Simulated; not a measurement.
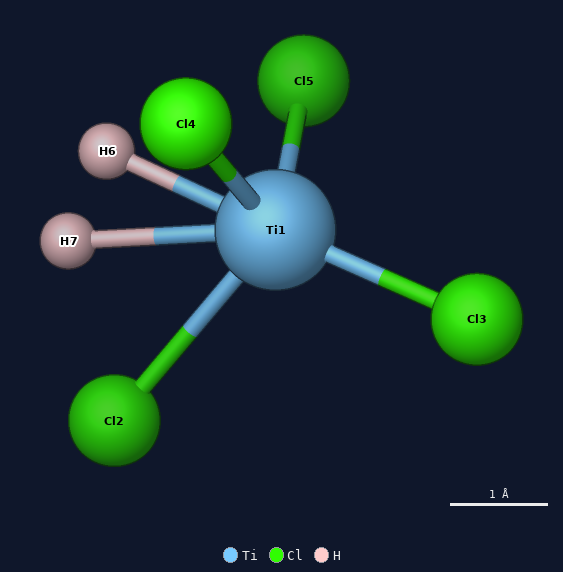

**Figure 1.** The starting structure (ball-and-stick view, seen at a tilt; atoms are numbered from 1 in the order of the input). Sticks mark near contacts. Bond lengths as drawn: Cl–Ti 2.37 to 2.72 Å and H–Ti 2.00 to 2.28 Å.

## TiH₂Cl₄: geometry relaxation

- system: TiH₂Cl₄
- method: RKS PBE-D4/def2-SVP

The input holds or restrains some coordinates. It belongs to a series of runs on one base structure; here: pulled along the bonds that form and break, towards end A. Figures and captions count atoms from 1; the log counts them from 0 in places.

**Output**
```
The last accepted step is kept in [file] (removed where the run ends without a failure and the disk answers)
Engine: dft, x86_64-unknown-linux-gnu
Functional definition: PBE
  parameter kappa = 0.804
  parameter beta = 0.06672455060314922
  exchange = pbe_x(kappa = kappa, mu = beta*pi^2/3)
  correlation = pbe_c(beta = beta)
1276 factors; their error is unknown
mean field evaluation 1: about -73195.3021 eV, gradient 2.9e1 eV
mean field evaluation 2: about -72751.7241 eV, gradient 4.0e2 eV
mean field evaluation 4: about -73129.1942 eV, gradient 2.0e2 eV
mean field evaluation 8: about -73197.6136 eV, gradient 1.9e-1 eV
mean field -73197.61405123 eV, -2689.9627012580 hartree, gradient 1.1e-5 eV, S^2 0.000000; 0 other end points of the search recorded, 0 dependent functions left out
the calculation of the forces begins
reference -73197.61415175 eV, -2689.9627049519 hartree; 46, 46 occupied and 67, 67 virtual orbitals, 1276 factors
relax step   1: F+E_penalty+E_count = -73197.89157402 eV  Δ(F+E_penalty+E_count) = +0.000e0 eV  max|allowed force component| = 2.716e0 eV/Å  E_restraint = 22.33835346 eV  max|allowed force component, restraints' pulls added| = 2.459e1 eV/Å  Δτ_max = 0.0000 Å  (55 SCF iters, accepted)
  distance Ti 0 - H 5 = 2.0000 Å
  distance H 6 - Cl 1 = 1.9313 Å
  distance Ti 0 - Cl 1 = 2.7200 Å
  distance H 6 - H 5 = 1.0458 Å
these checks for a lower state are left out or cut short: starts, cluster_reference, orbital_swaps, neighbouring_geometries, increment
1276 factors; their error is unknown
mean field evaluation 16: about -73198.2306 eV, gradient 2.2e0 eV
mean field -73198.19311418 eV, -2689.9839814290 hartree, gradient 1.0e-5 eV, S^2 0.000000; 0 other end points of the search recorded, 0 dependent functions left out
the calculation of the forces begins
reference -73198.19321339 eV, -2689.9839850746 hartree; 46, 46 occupied and 67, 67 virtual orbitals, 1276 factors
relax step   2: F+E_penalty+E_count = -73198.45247198 eV  Δ(F+E_penalty+E_count) = -5.609e-1 eV  max|allowed force component| = 2.252e0 eV/Å  E_restraint = 9.37602043 eV  max|allowed force component, restraints' pulls added| = 1.469e1 eV/Å  Δτ_max = 0.1948 Å  (47 SCF iters, accepted)
  distance Ti 0 - H 5 = 2.3052 Å
  distance H 6 - Cl 1 = 2.1633 Å
  distance Ti 0 - Cl 1 = 2.6494 Å
  distance H 6 - H 5 = 0.8270 Å
these checks for a lower state are left out or cut short: starts, cluster_reference, orbital_swaps, neighbouring_geometries, increment
1276 factors; their error is unknown
mean field evaluation 32: about -73198.4885 eV, gradient 2.6e-5 eV
mean field -73198.48850860 eV, -2689.9948369737 hartree, gradient 2.6e-5 eV, S^2 0.000000; 0 other end points of the search recorded, 0 dependent functions left out
the calculation of the forces begins
reference -73198.48860703 eV, -2689.9948405909 hartree; 46, 46 occupied and 67, 67 virtual orbitals, 1276 factors
relax step   3: F+E_penalty+E_count = -73198.75071352 eV  Δ(F+E_penalty+E_count) = -2.982e-1 eV  max|allowed force component| = 3.769e0 eV/Å  E_restraint = 1.81866544 eV  max|allowed force component, restraints' pulls added| = 9.069e0 eV/Å  Δτ_max = 0.1943 Å  (39 SCF iters, accepted)
  distance Ti 0 - H 5 = 2.6124 Å
  distance H 6 - Cl 1 = 2.4265 Å
  distance Ti 0 - Cl 1 = 2.4961 Å
  distance H 6 - H 5 = 0.7053 Å
these checks for a lower state are left out or cut short: starts, cluster_reference, orbital_swaps, neighbouring_geometries, increment
1276 factors; their error is unknown
mean field -73199.26417956 eV, -2690.0233423554 hartree, gradient 1.5e-5 eV, S^2 0.000000; 0 other end points of the search recorded, 0 dependent functions left out
the calculation of the forces begins
reference -73199.26427836 eV, -2690.0233459863 hartree; 46, 46 occupied and 67, 67 virtual orbitals, 1276 factors
relax step   4: F+E_penalty+E_count = -73199.53695268 eV  Δ(F+E_penalty+E_count) = -7.862e-1 eV  max|allowed force component| = 3.215e0 eV/Å  E_restraint = 0.11557937 eV  max|allowed force component, restraints' pulls added| = 3.849e0 eV/Å  Δτ_max = 0.1948 Å  (33 SCF iters, accepted)
  distance Ti 0 - H 5 = 2.8210 Å
  distance H 6 - Cl 1 = 2.5495 Å
  distance Ti 0 - Cl 1 = 2.3607 Å
  distance H 6 - H 5 = 0.6909 Å
these checks for a lower state are left out or cut short: starts, cluster_reference, orbital_swaps, neighbouring_geometries, increment
1276 factors; their error is unknown
mean field -73199.94529679 eV, -2690.0483729522 hartree, gradient 2.5e-5 eV, S^2 0.000000; 0 other end points of the search recorded, 0 dependent functions left out
the calculation of the forces begins
reference -73199.94539619 eV, -2690.0483766048 hartree; 46, 46 occupied and 67, 67 virtual orbitals, 1276 factors
relax step   5: F+E_penalty+E_count = -73200.22893395 eV  Δ(F+E_penalty+E_count) = -6.920e-1 eV  max|allowed force component| = 2.161e0 eV/Å  E_restraint = 0.10494742 eV  max|allowed force component, restraints' pulls added| = 1.339e0 eV/Å  Δτ_max = 0.1972 Å  (35 SCF iters, accepted)
  distance Ti 0 - H 5 = 2.9200 Å
  distance H 6 - Cl 1 = 2.5997 Å
  distance Ti 0 - Cl 1 = 2.3100 Å
  distance H 6 - H 5 = 0.7060 Å
these checks for a lower state are left out or cut short: starts, cluster_reference, orbital_swaps, neighbouring_geometries, increment
1276 factors; their error is unknown
mean field -73199.98939059 eV, -2690.0499933692 hartree, gradient 2.2e-5 eV, S^2 0.000000; 0 other end points of the search recorded, 0 dependent functions left out
the calculation of the forces begins
reference -73199.98949068 eV, -2690.0499970475 hartree; 46, 46 occupied and 67, 67 virtual orbitals, 1276 factors
relax step   6: F+E_penalty+E_count = -73200.27177218 eV  Δ(F+E_penalty+E_count) = -4.284e-2 eV  max|allowed force component| = 1.519e0 eV/Å  E_restraint = 0.10199755 eV  max|allowed force component, restraints' pulls added| = 2.573e-1 eV/Å  Δτ_max = 0.0872 Å  (35 SCF iters, accepted)
  distance Ti 0 - H 5 = 2.9008 Å
  distance H 6 - Cl 1 = 2.5771 Å
  distance Ti 0 - Cl 1 = 2.3191 Å
  distance H 6 - H 5 = 0.7245 Å
these checks for a lower state are left out or cut short: starts, cluster_reference, orbital_swaps, neighbouring_geometries, increment
1276 factors; their error is unknown
mean field evaluation 64: about -73199.9865 eV, gradient 2.2e-5 eV
mean field -73199.98651150 eV, -2690.0498875647 hartree, gradient 2.2e-5 eV, S^2 0.000000; 0 other end points of the search recorded, 0 dependent functions left out
the calculation of the forces begins
reference -73199.98661149 eV, -2690.0498912395 hartree; 46, 46 occupied and 67, 67 virtual orbitals, 1276 factors
relax step   7: F+E_penalty+E_count = -73200.26884160 eV  Δ(F+E_penalty+E_count) = +2.931e-3 eV  max|allowed force component| = 1.483e0 eV/Å  E_restraint = 0.09622545 eV  max|allowed force component, restraints' pulls added| = 3.289e-2 eV/Å  Δτ_max = 0.0292 Å  (30 SCF iters, accepted)
```

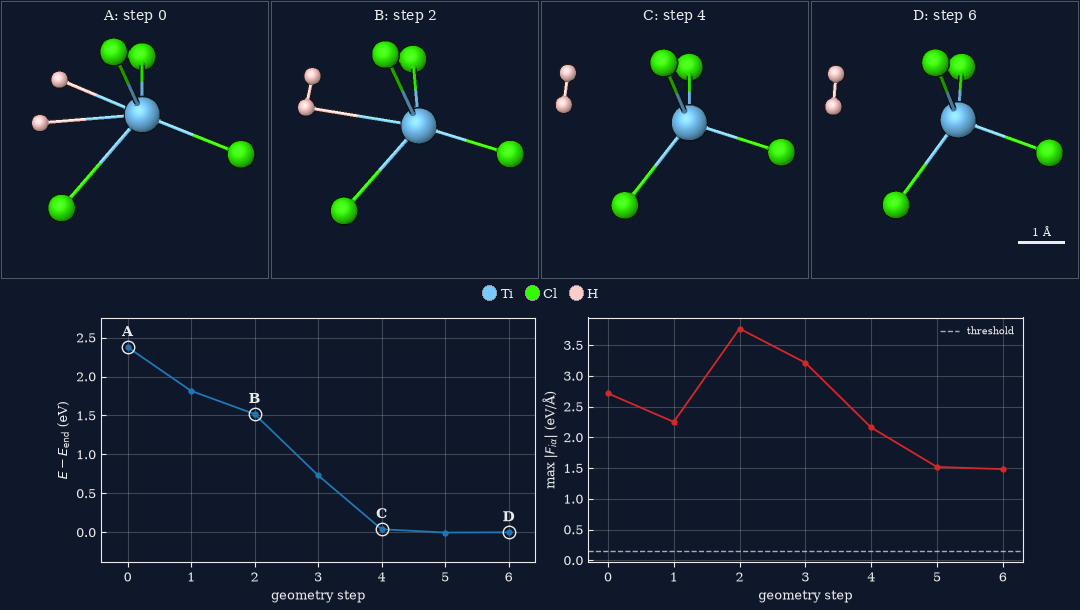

**Figure 2.** Frames of the restrained relaxation (ball-and-stick view, seen at a tilt) above the curves, on which the letters mark them (the first geometry is step 0 here and step 1 in the log).

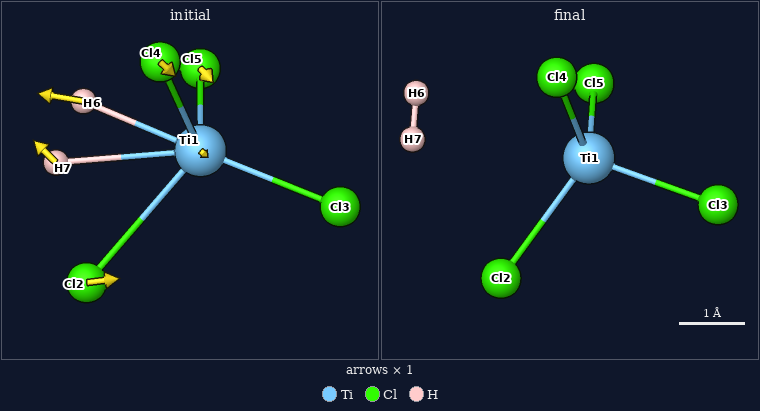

**Figure 3.** Before (left) and after (right) the restrained relaxation, at one scale (ball-and-stick view, seen at a tilt). The yellow arrows give the displacements, at true length. The largest move after the best rigid fit is that of H6, 0.75 Å. By element the largest moves are H 0.75 Å, Cl 0.55 Å, Ti 0.17 Å. Among the contacts that change: Ti1–H6 2.000 → 2.903 Å, Ti1–H7 2.282 → 2.793 Å, Ti1–Cl2 2.720 → 2.320 Å, H6–H7 1.046 → 0.722 Å. New bonds form: H6–H7 (1.05 → 0.72 Å). Bonds break: Ti1–H6 (2.00 → 2.90 Å). Among the angles that change: Cl2–Ti1–Cl4 109.5° → 112.9°, Cl3–Ti1–Cl4 109.5° → 106.3°, Cl2–Ti1–Cl3 109.4° → 106.8°. Over 6 geometry steps the energy falls by 2.377 eV. The largest force component goes from 2.7 to 1.5 eV/Å. (Atoms are counted from 1 in the order of the input.)

```
  distance Ti 0 - H 5 = 2.9034 Å
  distance H 6 - Cl 1 = 2.5752 Å
  distance Ti 0 - Cl 1 = 2.3199 Å
  distance H 6 - H 5 = 0.7221 Å
1276 factors; their error is unknown
mean field -73199.98651150 eV, -2690.0498875647 hartree, gradient 2.1e-5 eV, S^2 0.000000; 1 other end points of the search recorded, 0 dependent functions left out
the calculation of the forces begins
reference -73199.98661149 eV, -2690.0498912395 hartree; 46, 46 occupied and 67, 67 virtual orbitals, 1276 factors
Total energy: -73200.26894160 eV, -2690.0602666794 hartree
Atom 0 at     0.178907    -0.000000     0.008034 Å, force     0.168470    -0.000000     1.452109 eV/Å
Atom 1 at     0.342379    -0.000000     2.322126 Å, force     0.057468    -0.000000    -1.443505 eV/Å
Atom 2 at     2.201302     0.000000    -0.760292 Å, force     0.015332     0.000000     0.002909 eV/Å
Atom 3 at    -0.769548     1.791350    -0.771771 Å, force     0.002717    -0.004065    -0.000238 eV/Å
Atom 4 at    -0.769547    -1.791351    -0.771771 Å, force     0.002717     0.004065    -0.000238 eV/Å
Atom 5 at    -2.549128     0.000002     1.001744 Å, force    -1.190564     0.000000    -1.482825 eV/Å
Atom 6 at    -2.125565    -0.000002     1.586630 Å, force     0.943860    -0.000000     1.471788 eV/Å
Dipole moment:    -0.052502     0.000000    -0.121192 e Å
```

**Trajectory as extended XYZ (Å, eV, eV/Å), 7 frames, from step=1 to step=7**
```
7
Properties=species:S:1:pos:R:3:forces:R:3 step=1 energy=-73197.89157
Ti    0.0000    0.0000    0.0000   -1.1215   0.0000   0.4844
Cl    0.0000    0.0000    2.7200    0.3034   0.0000  -1.7900
Cl    2.2349    0.0000   -0.7892   -1.9706   0.0000   0.7368
Cl   -1.1163    1.9339   -0.7892    1.2632  -1.5189   0.4065
Cl   -1.1163   -1.9339   -0.7892    1.2632   1.5189   0.4065
H    -1.8980    0.0000    0.6306    0.4332   0.0000   2.4720
H    -1.5955    0.0000    1.6317   -0.1709   0.0000  -2.7161
7
Properties=species:S:1:pos:R:3:forces:R:3 step=2 energy=-73198.45247
Ti    0.1387    0.0000    0.0342   -2.2519   0.0000   0.8177
Cl    0.1030    0.0000    2.6834    0.7620   0.0000  -2.1885
Cl    2.2274    0.0000   -0.7855   -1.2305   0.0000   0.4932
Cl   -1.0997    1.9141   -0.7829    1.5352  -1.6467   0.5531
Cl   -1.0997   -1.9141   -0.7829    1.5352   1.6467   0.5531
H    -2.0531    0.0000    0.7485    0.1885   0.0000   0.8604
H    -1.7079    0.0000    1.5000   -0.5386   0.0000  -1.0890
7
Properties=species:S:1:pos:R:3:forces:R:3 step=3 energy=-73198.75071
Ti    0.2746    0.0000    0.0902   -3.7689   0.0000   0.9041
Cl    0.2491    0.0000    2.5861    0.5518   0.0000  -2.3817
Cl    2.2182    0.0000   -0.7808    0.2762   0.0000  -0.0527
Cl   -1.0567    1.8725   -0.7662    1.6768  -1.6449   0.7068
Cl   -1.0567   -1.8725   -0.7662    1.6768   1.6449   0.7068
H    -2.2341    0.0000    0.8192   -1.4570   0.0000  -2.2373
H    -1.8855    0.0000    1.4323    1.0444   0.0000   2.3539
7
Properties=species:S:1:pos:R:3:forces:R:3 step=4 energy=-73199.53695
Ti    0.2916    0.0000    0.0989   -3.2148   0.0000   0.6005
Cl    0.3390    0.0000    2.4592    0.3017   0.0000  -1.8699
Cl    2.2213    0.0000   -0.7782    0.5650   0.0000  -0.1780
Cl   -0.9664    1.8064   -0.7376    1.3556  -1.2933   0.6252
Cl   -0.9664   -1.8064   -0.7376    1.3556   1.2933   0.6252
H    -2.4182    0.0000    0.8830   -2.1432   0.0000  -2.5532
H    -1.9922    0.0000    1.4270    1.7803   0.0000   2.7502
7
Properties=species:S:1:pos:R:3:forces:R:3 step=5 energy=-73200.22893
Ti    0.2392    0.0000    0.0359   -0.3896   0.0000   1.3173
Cl    0.3353    0.0000    2.3438    0.1712   0.0000  -1.3843
Cl    2.2203    0.0000   -0.8070    0.2149   0.0000  -0.0281
Cl   -0.8075    1.7411   -0.7391    0.1469   0.0420   0.0196
Cl   -0.8075   -1.7411   -0.7391    0.1469  -0.0420   0.0196
H    -2.5290    0.0000    0.9650   -1.5360   0.0000  -2.1053
H    -2.1420    0.0000    1.5553    1.2458   0.0000   2.1612
7
Properties=species:S:1:pos:R:3:forces:R:3 step=6 energy=-73200.27177
Ti    0.1658    0.0000   -0.0016    0.3970   0.0000   1.5193
Cl    0.3455    0.0000    2.3106    0.0352   0.0000  -1.4419
Cl    2.1981    0.0000   -0.7637   -0.0895   0.0000   0.0286
Cl   -0.7587    1.8118   -0.7539   -0.0521   0.0136  -0.0464
Cl   -0.7587   -1.8118   -0.7539   -0.0521  -0.0136  -0.0464
H    -2.5574    0.0000    0.9977   -1.1434   0.0000  -1.3925
H    -2.1258    0.0000    1.5796    0.9048   0.0000   1.3793
7
Properties=species:S:1:pos:R:3:forces:R:3 step=7 energy=-73200.26884
Ti    0.1789    0.0000    0.0080    0.1685   0.0000   1.4521
Cl    0.3424    0.0000    2.3221    0.0575   0.0000  -1.4435
Cl    2.2013    0.0000   -0.7603    0.0153   0.0000   0.0029
Cl   -0.7695    1.7913   -0.7718    0.0027  -0.0041  -0.0002
Cl   -0.7695   -1.7914   -0.7718    0.0027   0.0041  -0.0002
H    -2.5491    0.0000    1.0017   -1.1906   0.0000  -1.4828
H    -2.1256    0.0000    1.5866    0.9439   0.0000   1.4718
```

The run was set up as follows.

**Input file**
```yaml
crystal:
  periodic: [false, false, false]
  atoms:
    - { symbol: Ti, position_ang: [0.0, 0.0, 0.0] }
    - { symbol: Cl, position_ang: [0.0, 0.0, 2.72] }
    - { symbol: Cl, position_ang: [2.2349, 0.0, -0.7892] }
    - { symbol: Cl, position_ang: [-1.1163, 1.9339, -0.7892] }
    - { symbol: Cl, position_ang: [-1.1163, -1.9339, -0.7892] }
    - { symbol: H, position_ang: [-1.898, 0.0, 0.6306] }
    - { symbol: H, position_ang: [-1.5955, 0.0, 1.6317] }
basis:
  gaussian: { orbitals: def2-SVP }
hamiltonian:
  xc: pbe
  dispersion: d4
relax:
  f_tol: 0.15
  max_steps: 25
  restrain:
    - { distance: [0, 5], at: 2.9, k: 30.0 }
    - { distance: [6, 1], at: 2.57, k: 30.0 }
    - { distance: [0, 1], at: 2.37, k: 30.0 }
    - { distance: [6, 5], at: 0.66, k: 30.0 }
```

Run as:
```bash
dft run input.yaml --threads 4 --pin off --max-ram 5120MiB --backend cpu --events-out ev --progress --plain --runs-dir out
```

**Key numbers**

```tsv
quantity	value
outcome	converged under the restraints of the input
total energy	−73200.2689 eV
mean-field energy	−73199.9866 eV
largest force (length of the vector) at the end, held atoms and coordinates included	1.902 eV/Å
hardware	4 threads of Intel Xeon (Granite Rapids), 32 GiB of memory available, shared host
wall time	6.4 s (CPU time 23 s)
peak memory	0.2 GiB
```
